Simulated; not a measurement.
**Single-point calculation, with input and output: CaCl**

- system: CaCl (P4/mmm, 2 atoms in the cell)
- method: DFT, PBE, plane waves, PAW, no spin polarisation

The structure was made by swapping elements on the sites of another compound; it need not be a known phase. Figures and captions count atoms from 1; the log counts them from 0 in places.

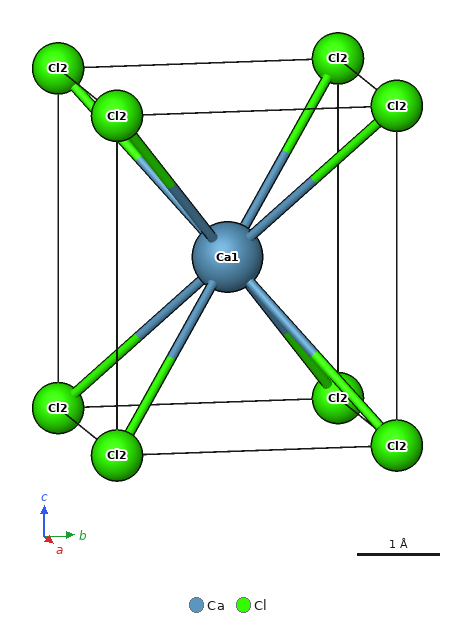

Fig. 1: The input geometry (ball-and-stick view of the cell of the calculation, seen slightly off an axis; atoms are numbered from 1 in the order of the input).

The input
```yaml
crystal:
  lattice:
    - [3.5150554099, 0.0, 0.0]
    - [0.0, 3.5150554099, 0.0]
    - [0.0, 0.0, 4.2364181335]
  atoms:
    - { symbol: Ca, position: [0.5, 0.5, 0.5] }
    - { symbol: Cl, position: [0.0, 0.0, 0.0] }
basis:
  ecutwfc: 420
kpoints:
  mp_grid: { grid: [16, 16, 12] }
hamiltonian:
  xc: pbe
scf:
  occupations: { method: cold, width: 0.01 }
output:
  forces: true
  eigenvalues: true
  stress: true
```

Machine: 1 thread of Arm Neoverse V1, 24 GiB of memory available, shared host.

Launch command:
```bash
dft run input.yaml --threads 1 --pin off --max-ram 2560MiB --backend cpu --events-out ev --progress --plain --runs-dir out
```

Log
```
Engine: dft, aarch64-unknown-linux-gnu
Pseudopotentials: kind: paw
Pseudopotential: Ca, paw, valence charge 10, recommended cutoff 420 eV (normal), Ca.paw
Pseudopotential: Cl, paw, valence charge 7, recommended cutoff 420 eV (normal), Cl.paw
Functional definition: PBE
  parameter kappa = 0.804
  parameter beta = 0.06672455060314922
  exchange = pbe_x(kappa = kappa, mu = beta*pi^2/3)
  correlation = pbe_c(beta = beta)
Crystal: 2 atoms, lattice volume = 52.344 Å³
Basis set: ecut = 420 eV, 995 PW (Γ), exchange–correlation on 48×48×60 points (8 copies of the dense FFT grid, shifted against one another)
Bands: 13, of which v1, the nominal top of the filled ones, is band 9 counted from 1 (8 counted from 0)
Symmetry: 16 space group operations
Space group: P4/mmm (ITA 123), of the structure as read, at distance tolerance 3.7e-5 Å
k-points: 315 of 3072
Non-local potential: Ca, projectors of the file, l = 0: 3, l = 1: 2, l = 2: 2
Non-local potential: Cl, projectors of the file, l = 0: 2, l = 1: 2, l = 2: 2
PAW form: soft (Blöchl's): semilocal exchange-correlation on the pseudo side does not see the compensation charge
PAW one-centre angular grid: Ca, 110 points (default); XC on 64 Gauss nodes
PAW one-centre angular grid: Cl, 110 points (default); XC on 64 Gauss nodes
Initial density: superposition of atomic densities (neutral atoms: chi_scale 0, normalization atom), corrected by the library's trained network
Initial wavefunctions: pseudopotential atomic-orbital guess
Functional: x = pbe(κ = 0.804, μ = 0.2195149727645171), c = pbe(β = 0.06672455060314922)
SCF iter   1: F=—  HF=-2898.715906 eV  |F-HF|=—  |Δ(HF+E_count)|=         —  Δρ=3.03e-3  dr2=9.04e-3  ethr=1.77e-3  ⟨swp⟩=7.7  Hψ=29065  notcnv=0
preconditioner: auto → none  [metal: Δε(μ)=0.003 eV  Ē_g=7.005 eV  σ=0.010 eV  W_gap=0.21  n_scr=6 (ndim 8)  ℏωp=13.6 eV  f_vac=0.000  D(μ)=2.28/eV (n_scr^D=18)  sad-step TF]
SCF iter   2: F=—  HF=-2898.716091 eV  |F-HF|=—  |Δ(HF+E_count)|=   1.85e-4  S|Δr|=    0.00e0  Δρ=2.08e-3  dr2=5.44e-3  ethr=5.32e-5  ⟨swp⟩=2.0  Hψ=7756  notcnv=0  defer=132
SCF iter   3: F=—  HF=-2898.716525 eV  |F-HF|=—  |Δ(HF+E_count)|=   4.34e-4  S|Δr|=    0.00e0  Δρ=1.20e-3  dr2=1.44e-3  ethr=3.20e-5  ⟨swp⟩=2.1  Hψ=6299  notcnv=0  defer=153
SCF iter   4: F=—  HF=-2898.716531 eV  |F-HF|=—  |Δ(HF+E_count)|=   5.89e-6  S|Δr|=    0.00e0  Δρ=3.23e-4  dr2=3.51e-5  ethr=8.44e-6  ⟨swp⟩=2.1  Hψ=6640  notcnv=0  defer=153
SCF iter   5: F=—  HF=-2898.716547 eV  |F-HF|=—  |Δ(HF+E_count)|=   1.62e-5  S|Δr|=    0.00e0  Δρ=9.67e-5  dr2=3.19e-6  ethr=2.06e-7  ⟨swp⟩=2.0  Hψ=7409  notcnv=0  defer=152
SCF iter   6: F=—  HF=-2898.716550 eV  |F-HF|=—  |Δ(HF+E_count)|=   3.18e-6  S|Δr|=    0.00e0  Δρ=3.01e-5  dr2=5.64e-7  ethr=1.88e-8  ⟨swp⟩=2.0  Hψ=6188  notcnv=0  defer=152
SCF iter   7: F=-2898.716550 eV  HF=-2898.716550 eV  |F-HF|=5.96e-8  |Δ(HF+E_count)|=   5.19e-8  S|Δr|=    0.00e0  Δρ=8.61e-6  dr2=7.35e-8  ethr=5.88e-10  ⟨swp⟩=7.2  Hψ=21980  notcnv=0
SCF 1 converged in 7 iterations: F = -2898.716550 eV  dr2 = 7.35e-8
  greatest PAW one-centre occupation: 0.995 electrons in one spin orbital (limit 2), on the Ca atom at site 0 (counted from 0), in its partial waves of l = 0
SCF converged after 7 iterations
Stability not checked: this state was not tested for a lower state beside it, because cold or Methfessel-Paxton smearing, or corrected tetrahedra, fill the levels in a way that the test cannot read (fill_not_monotonic; see scf.lower_state_search)
Free energy (F): -2898.716550 eV
Harris-Foulkes:  -2898.716550 eV  (|F-HF|=5.96e-8)
Internal energy: -2898.716559 eV  (E = F + TS)
E sigma→0 (E₀):  -2898.716553 eV
Entropy (-TS):   0.000009 eV (0.004 meV/atom)
Fermi energy:    8.346766 eV
--- Per-component energies (eV) ---
  E_band       = -160.247160
  E_kinetic    = 439.167885
  E_local      = -941.574974  (includes V_loc(G=0)·N_el)
  E_nonlocal   = 92.540805
  E_hartree    = 302.103232
  E_xc         = -244.478099
  E_vxc        = -293.369149  (∫ρ·V_xc dr)
  E_paw        = -1517.447697  (= ΣΔE_a)
  E_vpaw       = -61.217121  (= ΣTr[D̂ρ^β])
  E_aug_tail   = 0.000085  (compensation charges beyond the density's cutoff)
  E_ewald      = -1029.027796
  E_smearing   = 0.000009  (= −TS)
  E_closure    = 0.000000  (closes the sum)
  Σ components = -2898.716550   (vs F -2898.716550, Δ=0.00e0)
--- Forces (eV/Å), atoms counted from 1 ---
  atom   1  Ca     0.00000000    -0.00000000     0.00000000
  atom   2  Cl    -0.00000000     0.00000000     0.00000000
  max |Σ_I F_I| component: 2.76e-29 eV/Å
--- Stress (GPa, compression-positive) ---
        0.026667       0.000000       0.000000
        0.000000       0.026667       0.000000
        0.000000       0.000000      -0.029654
  P = ⅓ Tr σ = 0.0079 GPa (0.079 kbar)
--- Band table (eV; the first three rows and the last of 315) ---
  k-point 0: bands = ["-34.5429", "-15.6079", "-15.4268", "-15.4268", "-9.6480", "2.2647", "3.2208", "3.2208", "6.1696", "8.1407", "8.2952", "10.9533", "10.9533"]
  k-point 1: bands = ["-34.5428", "-15.6116", "-15.4266", "-15.4266", "-9.6383", "2.1338", "3.2170", "3.2170", "6.3696", "8.1643", "8.3653", "10.9773", "10.9773"]
  k-point 2: bands = ["-34.5425", "-15.6215", "-15.4261", "-15.4261", "-9.6116", "1.8217", "3.2066", "3.2066", "6.8820", "8.2309", "8.5691", "11.0461", "11.0461"]
  k-point 314: bands = ["-34.5051", "-15.6096", "-15.6096", "-15.5907", "-9.0089", "1.4479", "1.4479", "1.8864", "10.1298", "10.4807", "10.5624", "10.5624", "10.8787"]
```

Results in brief

- outcome: converged
- space group (tolerance 0.01 Å): P4/mmm (123)
- electrons treated: 17
- free energy: −2898.7166 eV
- Fermi energy: 8.347 eV
- gap on the k-point mesh: none (metallic)
- pressure: 0.01 GPa
- largest force (length of the vector): under 0.001 eV/Å
- wall time: 14 s
- peak memory: 0.44 GiB

Notes

Settings chosen away from the usual ones: scf.occupations.method set to cold (from gaussian); scf.occupations.width set to 0.01 (from 0.1). The cell holds an odd number of electrons but the run has no spin polarisation, so it comes out as a metal.
